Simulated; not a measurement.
# ZnCSb2: a single-point run

The task is a single-point run on ZnCSb2. The structure is shown as the input types it. The cell is built on a prototype (ordering on wurtzite) and needn't be the phase found in nature.

Computed with an electronic-structure code (density functional or hybrid calculation with the settings of its input, plane waves, unless a step's input says otherwise).

2 further runs of the same task are left out: 2 that didn't finish.

## Step 1: The starting structure

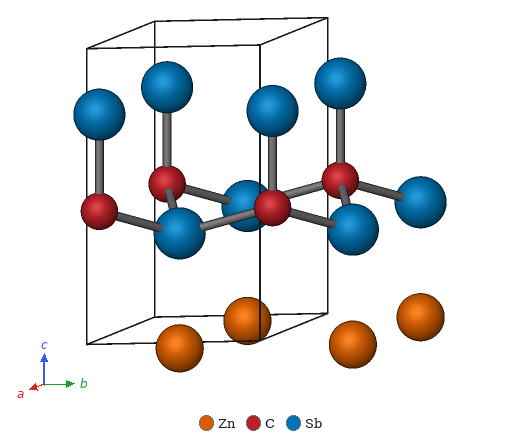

The starting structure, seen slightly off an axis (zinc orange, carbon red, antimony blue). 2×2×1 cells are drawn.

As a file:

```
CELL_PARAMETERS angstrom
3.89306 0.00000 0.00000
-1.94653 3.37149 0.00000
0.00000 0.00000 6.69599
ATOMIC_POSITIONS crystal
Zn 0.33333 0.66667 0.00956
C 0.66667 0.33333 0.50782
Sb 0.33333 0.66667 0.39816
Sb 0.66667 0.33333 0.83446
```

## Step 2: The calculation

File input.yaml:

```yaml
crystal:
  lattice:
    - [3.8930571189, 0.0, 0.0]
    - [-1.9465285594, 3.3714863633, 0.0]
    - [0.0, 0.0, 6.6959902964]
  atoms:
    - { symbol: Zn, position: [0.3333333333, 0.6666666667, 0.009556545] }
    - { symbol: C, position: [0.6666666667, 0.3333333333, 0.5078208581] }
    - { symbol: Sb, position: [0.3333333333, 0.6666666667, 0.3981606298] }
    - { symbol: Sb, position: [0.6666666667, 0.3333333333, 0.8344619671] }
kpoints:
  mp_grid: { grid: [6, 6, 2] }
hamiltonian:
  xc: { exchange: pbe, correlation: pbe, exx: { coeff: 1.5 } }
scf:
  occupations: { method: fermi_dirac, width: 0.02 }
  n_extra_bands: 5
output:
  forces: true
  stress: true
  eigenvalues: true
```

Launch:

```sh
dft run input.yaml --threads 4 --pin off --max-ram 3686MiB --backend cpu --events-out ev --progress --plain --runs-dir out
```

Standard output:

```text
Error: invalid value for `hamiltonian.xc.exx.coeff`: must be finite and in (0, 1]; got 1.5
```

Run time: 0.03 s. Hardware: 4 threads of Arm Neoverse N1, shared host; peak memory 0.031 GiB.

## Step 3: What went wrong

The run ended at the input check. Its message: «invalid value for `hamiltonian.xc.exx.coeff`: must be finite and in (0, 1]; got 1.5»

Look at the input: hamiltonian.xc.exx.coeff is 1.5. The number typed is not permitted for that setting.

What to do: set hamiltonian.xc.exx.coeff to 0.15.

## Step 4: Second try

Besides the cure, the input differs in hamiltonian.xc.

input.yaml: that of step 2 with these lines changed.

```diff
@@ -13,3 +13,3 @@
 hamiltonian:
-  xc: { exchange: pbe, correlation: pbe, exx: { coeff: 1.5 } }
+  xc: { exchange: pbe, correlation: pbe, exx: { coeff: 0.15, omega: 0.3 } }
 scf:
```

Launch:

```sh
dft run input.yaml --threads 4 --pin off --max-ram 3686MiB --backend cpu --events-out ev --progress --plain --runs-dir out
```

The main lines of its log:

```text
[...]
Basis set: ecut = 420 eV, 1727 PW (Γ), exchange–correlation on 54×54×90 points (8 copies of the dense FFT grid, shifted against one another)
[...]
k-points: 14 of 72 (time reversal used)
[...]
SCF iter   1: F=—  HF=-16535.711615 eV  |F-HF|=—  |Δ(HF+E_count)|=         —  Δρ=3.74e-3  dr2=2.77e-2  ethr=1.77e-3  ⟨swp⟩=7.9  Hψ=1641  notcnv=0
preconditioner: auto → none  [insulator: Δε(μ)=0.090 eV  Ē_g=9.199 eV  σ=0.020 eV  W_gap=0.65  n_scr=22 (ndim 8)  ℏωp=20.2 eV  f_vac=0.016  D(μ)=4.38/eV (n_scr^D=36)]
SCF iter   2: F=—  HF=-16535.715148 eV  |F-HF|=—  |Δ(HF+E_count)|=   3.53e-3  Δρ=3.86e-3  dr2=4.01e-2  ethr=6.02e-5  ⟨swp⟩=5.3  Hψ=1184  notcnv=0  defer=3
[...]
SCF iter   5: F=—  HF=-16540.570087 eV  |F-HF|=—  |Δ(HF+E_count)|=  2.07e-10  Δρ=5.90e-7  dr2=5.17e-10  ethr=8.02e-12  ⟨swp⟩=3.0  Hψ=884  notcnv=0
SCF iter   6: F=-16540.570087 eV  HF=-16540.570087 eV  |F-HF|=3.78e-10  |Δ(HF+E_count)|=   2.08e-9  Δρ=6.72e-7  dr2=4.15e-10  ethr=1.00e-12  ⟨swp⟩=4.1  Hψ=992  notcnv=0
[...]
Free energy (F): -16540.570087 eV
[...]
E sigma→0 (E₀):  -16540.567819 eV
[...]
Fermi energy:    9.213208 eV
[...]
  P = ⅓ Tr σ = 0.4110 GPa (4.110 kbar)
[...]
```

Run time: 44 s. Hardware: 4 threads of Arm Neoverse N1, shared host; peak memory 1.7 GiB.

## Step 5: Results

| quantity | value |
| --- | --- |
| first try | refused |
| cause | value out of range |
| second try | converged, 28 SCF cycles |
| energy (zero set by the potentials) | -16540.5701 eV |
| pressure | 0.41 GPa |
| gap on the mesh | none (metal on this mesh) |
| largest force | 0.199 eV/Å |

The mended input goes through in 28 SCF cycles. The largest force in the second run is 0.199 eV/Å, so the atoms are not at their relaxed places.
